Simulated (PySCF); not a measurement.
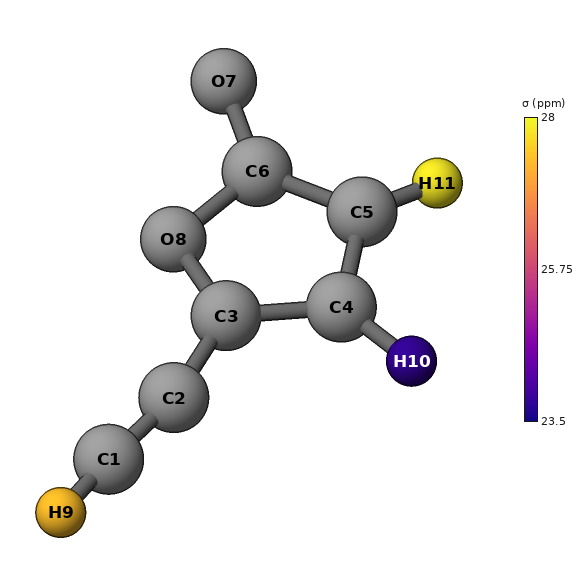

Atoms are coloured by their isotropic NMR shieldings (H only, the others grey). State: charge −1, singlet. Geometry: a frame of a GFN2-xTB molecular-dynamics simulation, not a minimum. Level of theory: GIAO PBE0/pcSseg-1 NMR shielding, non-relativistic, gas phase (PySCF 2.14.0).

List the isotropic NMR shieldings of the H atoms.

| atom | σ (ppm) |
| --- | --- |
| H9 | 27.38 |
| H10 | 23.82 |
| H11 | 27.84 |

Time and hardware: the PBE0/pcSseg-1 NMR shielding run behind this (11 atoms in its input) took 35 s (wall time) on one thread (processor not recorded).
